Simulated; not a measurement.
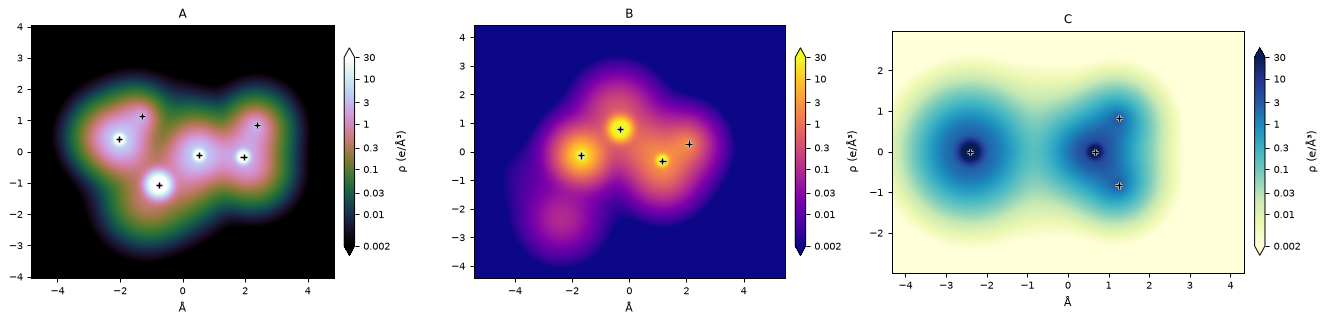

The total electron density of 3 systems, each on a plane through atoms (crosses mark nuclei in the plane).

Theory: RKS PBE0-D4/def2-TZVPP.

System 1: CH8N2Si, the plane of atoms Si1, N2 and H5. The product side of a reaction path; geometry: PBE0-D4/def2-TZVP.

```yaml
atoms:
  - { symbol: Si, position_ang: [0.0571, 0.7066, 0.6911] }
  - { symbol: N, position_ang: [1.6358, -0.3664, 0.9970] }
  - { symbol: N, position_ang: [-0.4630, -0.1679, -0.5441] }
  - { symbol: C, position_ang: [-1.5312, -0.2521, -1.4778] }
  - { symbol: H, position_ang: [1.4426, -1.0107, 0.2204] }
  - { symbol: H, position_ang: [0.7231, 2.0526, 0.5826] }
  - { symbol: H, position_ang: [-0.5137, 0.6701, 2.0840] }
  - { symbol: H, position_ang: [1.6556, -0.8689, 1.8790] }
  - { symbol: H, position_ang: [2.5225, 0.1080, 0.8568] }
  - { symbol: H, position_ang: [-1.6161, 0.6294, -2.1327] }
  - { symbol: H, position_ang: [-1.3939, -1.1126, -2.1470] }
  - { symbol: H, position_ang: [-2.5188, -0.3879, -1.0094] }
```

System 2: CH5FSi···H2Si, the plane of atoms F3, Si1 and C8. The product side of a reaction path; geometry: PBE0-D4/def2-TZVP.

```xyz
11

Si   -0.6524   -0.9010   -0.0593
Si    1.1696    1.3760   -1.5347
F     0.8207   -0.6126   -0.7489
H     2.5277    1.3228   -0.8531
H     1.6793    0.7095   -2.8015
H    -0.6258   -2.3587    0.2004
H    -1.6563   -0.5626   -1.0901
C    -0.7890    0.1039    1.4818
H     0.0289   -0.1211    2.1698
H    -0.7709    1.1702    1.2487
H    -1.7319   -0.1264    1.9869
```

System 3: BH4N···HCl···HF, the plane of atoms H9, N6 and H10. A transition-state structure; geometry: PBE0-D4/def2-TZVP.

| atom | x (Å) | y (Å) | z (Å) |
| --- | --- | --- | --- |
| B | -0.7051 | -0.3907 | -0.7895 |
| Cl | 1.2782 | 0.6869 | -1.5577 |
| H | -1.4383 | 0.3964 | -1.3026 |
| H | -0.4420 | -1.4308 | -1.3083 |
| H | 0.5908 | 0.3369 | 1.0606 |
| N | -0.5837 | -0.3268 | 0.6907 |
| H | 1.6182 | 0.8985 | -0.2568 |
| F | 1.5044 | 0.8525 | 1.1850 |
| H | -0.5066 | -1.2315 | 1.1380 |
| H | -1.3157 | 0.2086 | 1.1408 |

**Which map belongs to which system?**

Panel A is system 1, CH8N2Si: the plane holds Si, N, C and H. C–N (1.42 Å): ρ at the midpoint is about 2 e/Å³. Panel B is system 2, CH5FSi···H2Si: the plane holds Si, F, C and H. Si–F (1.65 Å): ρ at the midpoint is about 1 e/Å³. Panel C is system 3, BH4N···HCl···HF: the plane holds Cl, N and H. N–H (1.01 Å): the density is about 2.9 e/Å³ at the midpoint.

Timing: 3 timed runs behind this (PBE0-D4/def2-TZVPP; inputs of 10 to 12 atoms) needed 2 to 2.4 s of wall time each, on 4 threads of Arm Neoverse V1 or Arm Neoverse V2. Launch command: `dft run in.yaml --threads 4 --pin off --events-out ev --progress --plain --max-ram 9574MiB`. The hosts were shared with other jobs. The program was a development build.
